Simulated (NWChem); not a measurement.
Optimise calculation, with input and output: AlF4 (part 1 of 2)

System: AlF4, multiplicity 2.
Method: BP86/def2-SVP, UKS, dispersion D3(BJ) (NWChem 7.3.0).

The run did not end well. The geometry comes from this level: PBE0-D4/def2-TZVPD.

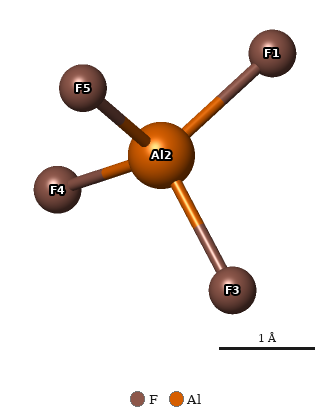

*The input geometry (ball-and-stick view, seen at a tilt; atoms are numbered from 1 in the order of the input). Sticks mark near contacts.*

Bond lengths as drawn: Al–F 1.69 Å.

**Input file**
```
START job
TITLE "AlF4"
memory total 2200 mb
charge 0
GEOMETRY units angstroms noautosym
 F    -0.101500   -0.294000    1.660000
 Al    0.000000    0.000000    0.000000
 F    -1.343000    0.895800   -0.496200
 F     0.034500   -1.469900   -0.831000
 F     1.409900    0.868100   -0.332800
END
BASIS spherical bse
 F library def2-SVP
 Al library def2-SVP
END
DFT
 xc becke88 perdew86
 mult 2
 disp vdw 4
 grid fine
 convergence energy 1e-07
 maxiter 100
 mulliken
 print low
END
DRIVER
 maxiter 60
END
FREQ
 temp 2 298.15 573.15
END
TASK dft optimize
TASK dft frequencies
```

Launched with:
```bash
nwchem job.nw > job.out
```

**Output**
```
Northwest Computational Chemistry Package (NWChem) 7.3.0
             --------------------------------------------------------

           Job information
           ---------------

    nwchem branch   = 7.3.0
    use scalapack   = T
    input           = job.nw
    prefix          = job.
    data base       = ./job.db
    status          = startup
    nproc           =        1

           Memory information
           ------------------

    heap     =     72089594 doubles =      550.0 Mbytes
    stack    =     72089599 doubles =      550.0 Mbytes
    global   =    144179200 doubles =     1100.0 Mbytes (distinct from heap & stack)
    total    =    288358393 doubles =     2200.0 Mbytes
    verify   = yes
    hardfail = no

           Directory information
           ---------------------

  0 permanent = .
  0 scratch   = .

                                NWChem Input Module
                                -------------------

                                       AlF4
                                       ----

 Scaling coordinates for geometry "geometry" by  1.889725989
 (inverse scale =  0.529177249)

          ------
          auto-z
          ------
  Looking for out-of-plane bends
  no constraints, skipping    0.0000000000000000
  no constraints, skipping    0.0000000000000000

                             Geometry "geometry" -> ""
                             -------------------------

 Output coordinates in angstroms (scale by  1.889725989 to convert to a.u.)

  No.       Tag          Charge          X              Y              Z
 ---- ---------------- ---------- -------------- -------------- --------------
    1 F                    9.0000    -0.10148163    -0.29400000     1.66000000
    2 Al                  13.0000     0.00001837     0.00000000     0.00000000
    3 F                    9.0000    -1.34298163     0.89580000    -0.49620000
    4 F                    9.0000     0.03451837    -1.46990000    -0.83100000
    5 F                    9.0000     1.40991837     0.86810000    -0.33280000

      Atomic Mass
      -----------

      F                 18.998400
      Al                26.981540

 Effective nuclear repulsion energy (a.u.)     239.8905234098

            Nuclear Dipole moment (a.u.)
            ----------------------------
        X                 Y               Z
 ---------------- ---------------- ----------------
     0.0000000000    -0.0000000000    -0.0000000000

                                Z-matrix (autoz)
                                --------

 Units are Angstrom for bonds and degrees for angles

      Type          Name      I     J     K     L     M      Value
      ----------- --------  ----- ----- ----- ----- ----- ----------
    1 Stretch                  1     2                       1.68889
    2 Stretch                  2     3                       1.68888
    3 Stretch                  2     4                       1.68889
    4 Stretch                  2     5                       1.68884
    5 Bend                     1     2     3               109.47050
    6 Bend                     1     2     4               109.47183
    7 Bend                     1     2     5               109.47170
    8 Bend                     3     2     4               109.47011
    9 Bend                     3     2     5               109.47053
   10 Bend                     4     2     5               109.47265

            XYZ format geometry
            -------------------
     5
 geometry
 F                    -0.10148163    -0.29400000     1.66000000
 Al                    0.00001837     0.00000000     0.00000000
 F                    -1.34298163     0.89580000    -0.49620000
 F                     0.03451837    -1.46990000    -0.83100000
 F                     1.40991837     0.86810000    -0.33280000

 ==============================================================================
                                internuclear distances
 ------------------------------------------------------------------------------
       center one      |      center two      | atomic units |  angstroms
 ------------------------------------------------------------------------------
    2 Al               |   1 F                |     3.19153  |     1.68889
    3 F                |   2 Al               |     3.19152  |     1.68888
    4 F                |   2 Al               |     3.19154  |     1.68889
    5 F                |   2 Al               |     3.19144  |     1.68884
 ------------------------------------------------------------------------------
                         number of included internuclear distances:          4
 ==============================================================================

 ==============================================================================
                                 internuclear angles
 ------------------------------------------------------------------------------
        center 1       |       center 2       |       center 3       |  degrees
 ------------------------------------------------------------------------------
    1 F                |   2 Al               |   3 F                |   109.47
    1 F                |   2 Al               |   4 F                |   109.47
    1 F                |   2 Al               |   5 F                |   109.47
    3 F                |   2 Al               |   4 F                |   109.47
    3 F                |   2 Al               |   5 F                |   109.47
    4 F                |   2 Al               |   5 F                |   109.47
 ------------------------------------------------------------------------------
                            number of included internuclear angles:          6
 ==============================================================================

                      Basis "ao basis" -> "" (spherical)
                      -----
  [basis functions not shown]

 Summary of "ao basis" -> "" (spherical)
 ------------------------------------------------------------------------------
       Tag                 Description            Shells   Functions and Types
 ---------------- ------------------------------  ------  ---------------------
 F                          def2-SVP                 6       14   3s2p1d
 Al                         def2-SVP                 8       18   4s3p1d

  perdew86 is a nonlocal functional; adding perdew81 local functional.

                           NWChem Geometry Optimization
                           ----------------------------

                                       AlF4

  no constraints, skipping    0.0000000000000000
 maximum gradient threshold         (gmax) =   0.000450
 rms gradient threshold             (grms) =   0.000300
 maximum cartesian step threshold   (xmax) =   0.001800
 rms cartesian step threshold       (xrms) =   0.001200
 fixed trust radius                (trust) =   0.300000
 maximum step size to saddle      (sadstp) =   0.100000
 energy precision                  (eprec) =   5.0D-06
 maximum number of steps          (nptopt) =   60
 initial hessian option           (inhess) =    0
 line search option               (linopt) =    1
 hessian update option            (modupd) =    1
 saddle point option              (modsad) =    0
 initial eigen-mode to follow     (moddir) =    0
 initial variable to follow       (vardir) =    0
 follow first negative mode     (firstneg) =    T
 apply conjugacy                    (opcg) =    F
 source of zmatrix                         =   autoz

          -------------------
          Energy Minimization
          -------------------

 Names of Z-matrix variables
    1              2              3              4              5
    6              7              8              9             10

 Variables with the same non-blank name are constrained to be equal

 Using diagonal initial Hessian
 Scaling for Hessian diagonals: bonds = 1.00  angles = 0.25  torsions = 0.10

          --------
          Step   0
          --------

                         Geometry "geometry" -> "geometry"
                         ---------------------------------

 Output coordinates in angstroms (scale by  1.889725989 to convert to a.u.)

  No.       Tag          Charge          X              Y              Z
 ---- ---------------- ---------- -------------- -------------- --------------
    1 F                    9.0000    -0.10148163    -0.29400000     1.66000000
    2 Al                  13.0000     0.00001837     0.00000000     0.00000000
    3 F                    9.0000    -1.34298163     0.89580000    -0.49620000
    4 F                    9.0000     0.03451837    -1.46990000    -0.83100000
    5 F                    9.0000     1.40991837     0.86810000    -0.33280000

      Atomic Mass
      -----------

      F                 18.998400
      Al                26.981540

 Effective nuclear repulsion energy (a.u.)     239.8905234098

            Nuclear Dipole moment (a.u.)
            ----------------------------
        X                 Y               Z
 ---------------- ---------------- ----------------
     0.0000000000    -0.0000000000    -0.0000000000

                                 NWChem DFT Module
                                 -----------------

                                       AlF4

  Caching 1-el integrals
   Time after variat. SCF:      0.2

     ---------------------------------------------
      Total Density - Mulliken Population Analysis
     ---------------------------------------------

    Atom       Charge   Shell Charges
 -----------   ------   -------------------------------------------------------
    1 F    9     9.37   1.99  1.15  0.79  3.36  2.07  0.00
    2 Al  13    11.24   2.00  1.99  0.41  0.00  5.93  0.46  0.16  0.29
    3 F    9     9.35   1.99  1.15  0.79  3.35  2.06  0.00
    4 F    9     9.35   1.99  1.15  0.79  3.35  2.06  0.00
    5 F    9     9.69   1.99  1.15  0.79  3.56  2.19  0.00

     --------------------------------------------
      Spin Density - Mulliken Population Analysis
     --------------------------------------------

    Atom       Charge   Shell Charges
 -----------   ------   -------------------------------------------------------
    1 F    9     0.32  -0.00  0.00 -0.00  0.20  0.12  0.00
    2 Al  13     0.00   0.00  0.00  0.00  0.00  0.00  0.00  0.00  0.00
    3 F    9     0.34   0.00  0.00 -0.00  0.22  0.13  0.00
    4 F    9     0.34   0.00  0.00 -0.00  0.21  0.13  0.00
    5 F    9     0.00  -0.00  0.00  0.00  0.00  0.00  0.00
   Time prior to 1st pass:      0.2

           Memory utilization after 1st SCF pass:
           Heap Space remaining (MW):       37.14            37143410
          Stack Space remaining (MW):       72.09            72088812
```

The NWChem run behind this (5 atoms in its input) lasted 92 s of wall time on one thread of Intel Xeon at 2.8 GHz (Skylake/Cascade Lake). The host was shared with other jobs.
